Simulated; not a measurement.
# Fe/AgBr/Fe: conductance against the thickness of the layer, part 3 of 9

Aim: the conductance of Fe/AgBr/Fe junctions as the barrier thickens. Both electrodes are Fe bcc(001) sqrt2 x sqrt2; the barrier is AgBr rock salt(001) (non-polar). In the first transport cell, after relaxation, the nearest pair of electrode and barrier is Fe–Br at 2.65 Å, along the normal, at the lower face and Fe–Br at 2.65 Å, along the normal, at the upper one. All share a net of side 4.13 Å, which strains the lower electrode by +3.2 % and the barrier by +0.0 %, against typed lattice constants near PBE's. The first steps treat the bulk electrodes alone.

PBE DFT, plane waves, PAW files (the session's first sound run).

So far. Step 3 (Relaxation): The largest force component on a free atom ends at 0.024 eV/Å. The work functions of the outer faces are 3.88 and 3.88 eV.

## 4. Transmission over a wide range of energy

This step: PBE DFT, plane waves, PAW files; ballistic transmission by layer matching between semi-infinite leads.

System of this step: Fe/AgBr/Fe. The cell holds 58 atoms: 52 Fe, 3 Br and 3 Ag. Its edges and angles: a = 4.130 Å, b = 4.130 Å, c = 58.128 Å, α = 90.0°, β = 90.0°, γ = 90.0°. Regions: left electrode, 26 atoms (26 Fe); barrier, 6 atoms (3 Br and 3 Ag); right electrode, 26 atoms (26 Fe). Vacuum lies along c.

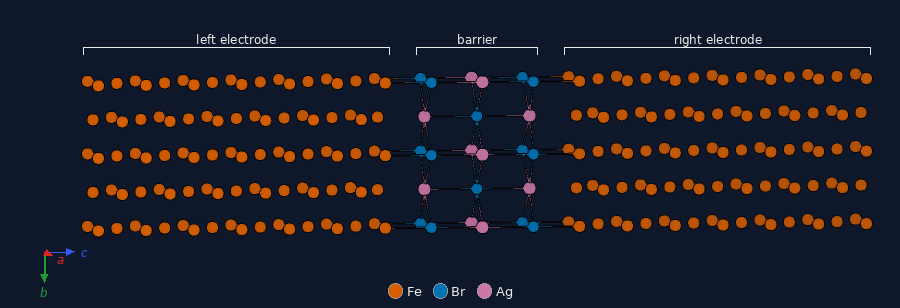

The cell of this step (iron orange, bromine blue, silver pink). 1×2×1 cells are drawn. Some periodic images of atoms are drawn too.

The relaxed core is set between ideal electrode layers (this cell holds 3 atomic planes between the electrodes; where that differs from the relaxed slab, whole periods were copied in or cut out without a new relaxation), which the solver continues as semi-infinite leads. A wide energy window on a coarse mesh (8×8) shows where the Fermi level lies against the barrier's bands; the projected density of states shows how far the metals' states reach in.

The input, input.yaml:

```yaml
crystal:
  lattice:
    - [4.13, 0.0, 0.0]
    - [0.0, 4.13, 0.0]
    - [0.0, 0.0, 58.127749437]
  atoms:
    - { symbol: Fe, position: [0.0, 0.0, 0.1204244112], spin: 2.4 }
    - { symbol: Fe, position: [0.5, 0.5, 0.1204244112], spin: 2.4 }
    - { symbol: Fe, position: [0.5, 0.0, 0.1440449929], spin: 2.4 }
    - { symbol: Fe, position: [0.0, 0.5, 0.1440449929], spin: 2.4 }
    - { symbol: Fe, position: [0.0, 0.0, 0.1676655745], spin: 2.4 }
    - { symbol: Fe, position: [0.5, 0.5, 0.1676655745], spin: 2.4 }
    - { symbol: Fe, position: [0.5, 0.0, 0.1912861562], spin: 2.4 }
    - { symbol: Fe, position: [0.0, 0.5, 0.1912861562], spin: 2.4 }
    - { symbol: Fe, position: [0.0, 0.0, 0.2149067378], spin: 2.4 }
    - { symbol: Fe, position: [0.5, 0.5, 0.2149067378], spin: 2.4 }
    - { symbol: Fe, position: [0.5, 0.0, 0.2385273195], spin: 2.4 }
    - { symbol: Fe, position: [0.0, 0.5, 0.2385273195], spin: 2.4 }
    - { symbol: Fe, position: [0.0, 0.0, 0.2621479011], spin: 2.4 }
    - { symbol: Fe, position: [0.5, 0.5, 0.2621479011], spin: 2.4 }
    - { symbol: Fe, position: [0.5, 0.0, 0.2857684828], spin: 2.4 }
    - { symbol: Fe, position: [0.0, 0.5, 0.2857684828], spin: 2.4 }
    - { symbol: Fe, position: [0.0, 0.0, 0.3093890644], spin: 2.4 }
    - { symbol: Fe, position: [0.5, 0.5, 0.3093890644], spin: 2.4 }
    - { symbol: Fe, position: [0.5, 0.0, 0.3330096461], spin: 2.4 }
    - { symbol: Fe, position: [0.0, 0.5, 0.3330096461], spin: 2.4 }
    - { symbol: Fe, position: [0.0, 0.0, 0.3566302278], spin: 2.4 }
    - { symbol: Fe, position: [0.5, 0.5, 0.3566302278], spin: 2.4 }
    - { symbol: Fe, position: [0.5, 0.0, 0.3802508094], spin: 2.4 }
    - { symbol: Fe, position: [0.0, 0.5, 0.3802508094], spin: 2.4 }
    - { symbol: Fe, position: [0.0, 0.0, 0.4040043503], spin: 2.4 }
    - { symbol: Fe, position: [0.5, 0.5, 0.4017201271], spin: 2.4 }
    - { symbol: Br, position: [0.0, 0.0, 0.4496308724] }
    - { symbol: Ag, position: [0.5, 0.5, 0.4479798076] }
    - { symbol: Br, position: [0.5, 0.5, 0.5000000329] }
    - { symbol: Ag, position: [0.0, 0.0, 0.5000000381] }
    - { symbol: Br, position: [0.0, 0.0, 0.5503692177] }
    - { symbol: Ag, position: [0.5, 0.5, 0.5520202481] }
    - { symbol: Fe, position: [0.0, 0.0, 0.5959956662], spin: 2.4 }
    - { symbol: Fe, position: [0.5, 0.5, 0.5982798623], spin: 2.4 }
    - { symbol: Fe, position: [0.5, 0.0, 0.6197491906], spin: 2.4 }
    - { symbol: Fe, position: [0.0, 0.5, 0.6197491906], spin: 2.4 }
    - { symbol: Fe, position: [0.0, 0.0, 0.6433697722], spin: 2.4 }
    - { symbol: Fe, position: [0.5, 0.5, 0.6433697722], spin: 2.4 }
    - { symbol: Fe, position: [0.5, 0.0, 0.6669903539], spin: 2.4 }
    - { symbol: Fe, position: [0.0, 0.5, 0.6669903539], spin: 2.4 }
    - { symbol: Fe, position: [0.0, 0.0, 0.6906109356], spin: 2.4 }
    - { symbol: Fe, position: [0.5, 0.5, 0.6906109356], spin: 2.4 }
    - { symbol: Fe, position: [0.5, 0.0, 0.7142315172], spin: 2.4 }
    - { symbol: Fe, position: [0.0, 0.5, 0.7142315172], spin: 2.4 }
    - { symbol: Fe, position: [0.0, 0.0, 0.7378520989], spin: 2.4 }
    - { symbol: Fe, position: [0.5, 0.5, 0.7378520989], spin: 2.4 }
    - { symbol: Fe, position: [0.5, 0.0, 0.7614726805], spin: 2.4 }
    - { symbol: Fe, position: [0.0, 0.5, 0.7614726805], spin: 2.4 }
    - { symbol: Fe, position: [0.0, 0.0, 0.7850932622], spin: 2.4 }
    - { symbol: Fe, position: [0.5, 0.5, 0.7850932622], spin: 2.4 }
    - { symbol: Fe, position: [0.5, 0.0, 0.8087138438], spin: 2.4 }
    - { symbol: Fe, position: [0.0, 0.5, 0.8087138438], spin: 2.4 }
    - { symbol: Fe, position: [0.0, 0.0, 0.8323344255], spin: 2.4 }
    - { symbol: Fe, position: [0.5, 0.5, 0.8323344255], spin: 2.4 }
    - { symbol: Fe, position: [0.5, 0.0, 0.8559550071], spin: 2.4 }
    - { symbol: Fe, position: [0.0, 0.5, 0.8559550071], spin: 2.4 }
    - { symbol: Fe, position: [0.0, 0.0, 0.8795755888], spin: 2.4 }
    - { symbol: Fe, position: [0.5, 0.5, 0.8795755888], spin: 2.4 }
magnetization:
  spin_polarized: true
kpoints:
  mp_grid: { grid: [8, 8, 1] }
scf:
  occupations: { method: fermi_dirac, width: 0.1 }
  max_iter: 150
hamiltonian:
  xc: pbe
output:
  transmission:
    kmesh: [8, 8]
    e_range: [-4, 2]
    de: 0.1
    leads: [[10, 12], [44, 46]]
  dos: { projected: true, e_range: [-6, 5], de: 0.05 }
  write_potential: true
  write_density: true
  volumetric_format: npy
  elf: true
```

The run is started by

```
dft run input.yaml --threads 8 --pin off --max-ram 40960MiB --backend cuda --events-out ev --progress --plain --runs-dir out
```

Numbers of over 12 decimals in the logs are rounded to 6 here.

Output:

```text
Warning: the atoms were moved onto the symmetric positions of the space group found under crystal.symmetry.tolerance 1.0e-5 (fractional; no operation is sought that the atoms, as they stand in a round, miss by more than twice it, and no atom is moved by as much as it), and the run uses the moved positions. Before a round's move an operation carried an atom to 4.79e-6 Å from where it should land, the largest such dist [...]
[...]
Crystal: 58 atoms, lattice volume = 991.479 Å³
Basis set: ecut = 420 eV, 19259 PW (Γ)
Bands: 621, of which v1, the nominal top of the filled ones, is band 455 counted from 1 (454 counted from 0)
Symmetry: 16 space group operations
[...]
SCF 1 converged in 19 iterations: F = -264098.495323 eV  dr2 = 5.76e-8
[...]
SCF converged after 19 iterations
[...]
--- Transmission ---
  basis      : 145 plane waves across, 58 finite elements along
  points     : 15, standing for a mesh of 8 x 8
  on the GPU : 15 up, 15 down of these points
  energies   : 61 from -4.000000 to 2.000000 eV about the Fermi level, 0.100000 eV apart; the leads are filled to 0.000000 eV, and channels, transmission and decay are at 0.000000 eV
  crystal 0  : Fe4, at the sites [10, 12], period 2.7460 Å, over 16.48 Å; its Hamiltonian steps by up to 72.7 meV: too much for a lead, lay more layers or, if its atoms are ordered, name the step of that order
    offset         : up to 0.0000 Å between an atom of the period and one for which it stands
    channels       : 4.093750e0 up, 2.156250e0 down
    conductance    : none, the energies end too early or step too widely for 300 K: set another output.transmission.e_range or a lower de, or, where they end at an eighth of basis.ecutwfc, a higher one
[...]
channels       : 4.156250e0 up, 2.031250e0 down
[...]
junction   : crystal 0 to crystal 1, 14.55 to 42.20 Å
    transmission   : 6.100455e-2 up, 1.133316e-1 down
[...]
```

Elapsed: 66 s, on 1 × NVIDIA GB200 with 8 threads of Arm Neoverse V2, shared host; peak memory 9.8 GiB; 6.4 min of CPU time.

Numbers from this step:

* free energy: -264098.4953 eV
* Fermi energy: 11.53 eV
* total moment: 124.7 μB
* absolute moment: 130.8 μB
* level to which the leads are filled: 0 eV from the Fermi level
* transmission at the Fermi level, spin up: 0.06100
* transmission at the Fermi level, spin down: 0.1133
* potential step in the lower lead: 72.7 meV
* potential step in the upper lead: 9.5 meV

Each spin. Table of transmission, zone mean by energy, zero at the Fermi level:

| energy (eV) | transmission, up | transmission, down |
| --- | --- | --- |
| -4.000 | 0.466 | 0.373 |
| -3.900 | 0.615 | 0.191 |
| -3.700 | 0.246 | 0.645 |
| -3.500 | 0.144 | 0.251 |
| -3.100 | 0.565 | 0.456 |
| -3.000 | 0.509 | 0.530 |
| -2.800 | 0.677 | 0.814 |
| -2.700 | 0.700 | 0.688 |
| -2.500 | 0.6 | 0.374 |
| -2.000 | 0.0662 | 0.139 |
| -1.500 | 0.0532 | 0.00312 |
| -1.300 | 0.329 | 0.00321 |
| -1.000 | 0.128 | 0.00611 |
| -0.500 | 0.0366 | 0.0143 |
| 0.000 | 0.061 | 0.113 |
| 0.500 | 0.112 | 0.0233 |
| 1.000 | 0.141 | 0.0311 |
| 1.500 | 0.225 | 0.543 |
| 2.000 | 0.475 | 0.532 |

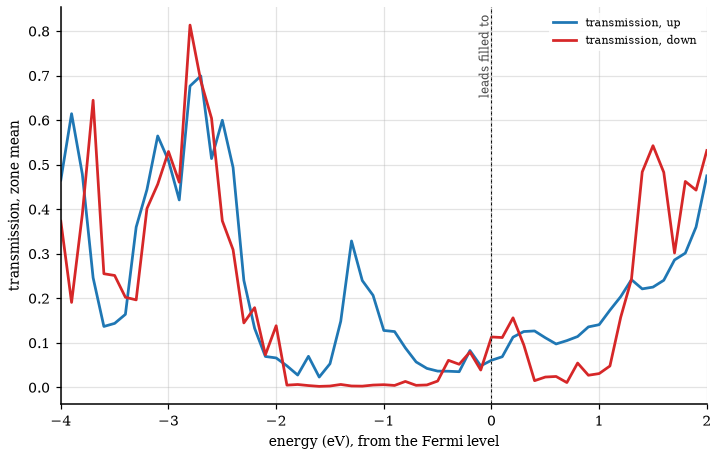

Transmission, zone mean, plotted against energy.

Each spin. Table of open channels, zone mean by energy, zero at the Fermi level:

| energy (eV) | lower lead, up | upper lead, up | lower lead, down | upper lead, down |
| --- | --- | --- | --- | --- |
| -4.00 | 3.77 | 3.77 | 1.89 | 1.89 |
| -3.00 | 4.48 | 4.36 | 2.36 | 2.36 |
| -2.00 | 3.34 | 3.34 | 1.11 | 1.11 |
| -1.00 | 6.72 | 6.55 | 5.30 | 5.30 |
| 0.00 | 4.09 | 4.16 | 2.16 | 2.03 |
| 1.00 | 2.48 | 2.48 | 5 | 5 |
| 2.00 | 2.61 | 2.61 | 6.41 | 6.41 |

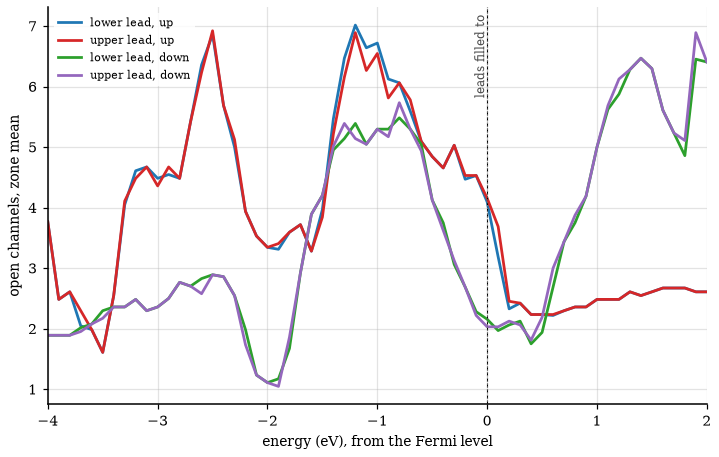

Open channels, zone mean against energy.

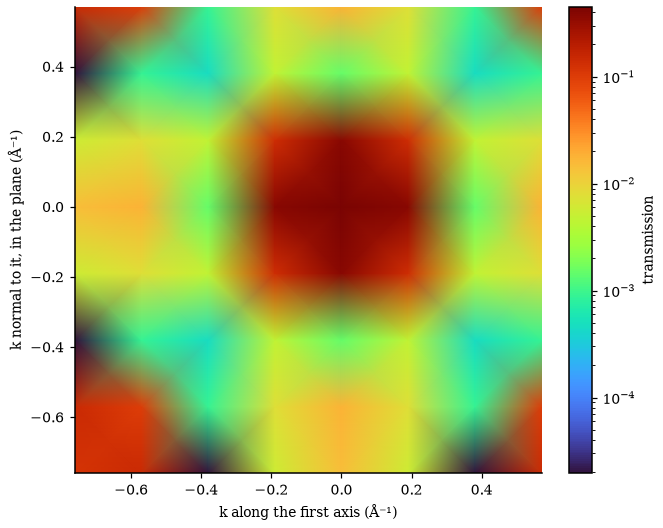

Transmission over k1 and k2. At 0.0000 eV from the Fermi level, spin up.

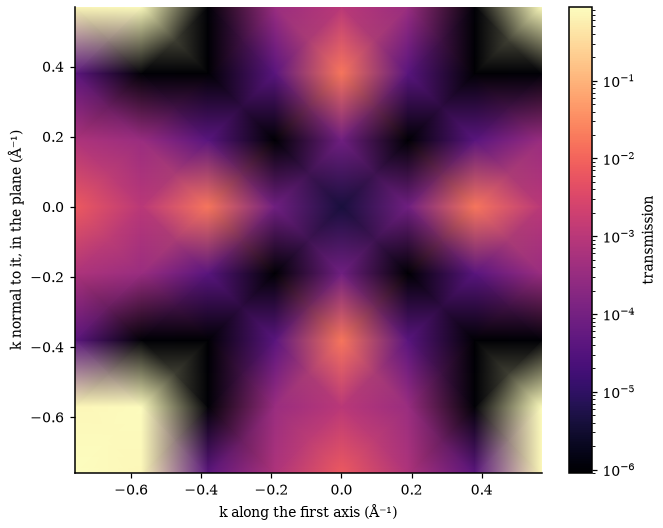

Transmission over k1 and k2. At 0.0000 eV from the Fermi level, spin dn; zeros and values more than six decades under the largest are shown at that floor.

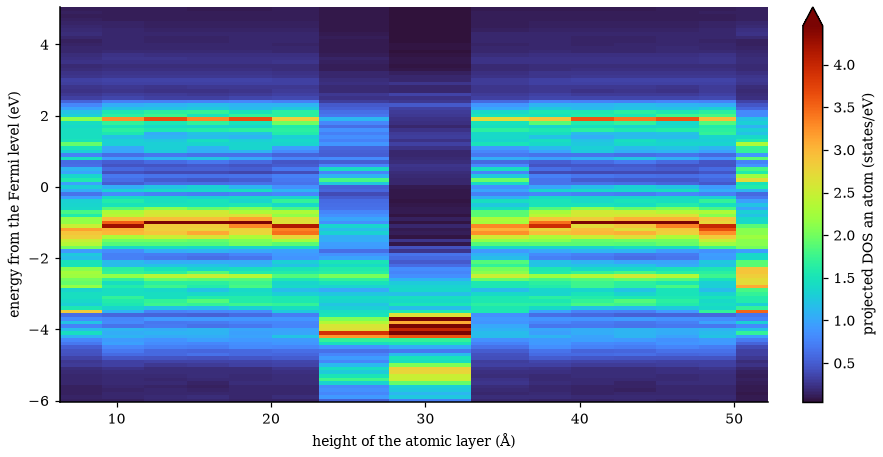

Projected DOS an atom over height of the atomic layer and energy from the Fermi level. Layers: Fe2 Fe2 Fe2 Fe2 Fe2 Fe2 Fe2 Fe2 Fe2 Fe2 Fe2 Fe2 Fe2 AgBr AgBr AgBr Fe2 Fe2 Fe2 Fe2 Fe2 Fe2 Fe2 Fe2 Fe2 Fe2 Fe2 Fe2 Fe2; projections on atoms miss part of the total, and the computed bands can run out at the top of the range; a column is the mean of 2 neighbouring layers, the last of those left over.

At the Fermi level the transmission is 0.061 (up) and 0.11 (down), as a zone mean for one spin on this coarse mesh. At the Fermi level the layers of this cell's barrier hold from 0.029 to 0.18 states an eV and atom. In the worse lead the potential repeats within 73 meV, which the program flags as too much for a lead, so G carries that doubt.

[end of part 3 of 9]

[Logs are printed without paths, hosts, clocks, repeated set-up lines and the standing remarks that a program may print on its own settings, such as how far it seeks lower states.]

[Hosts, paths, dates, database ids (printed as entryN), source tags and the programs' standing remarks are cut or masked in the printed files.]
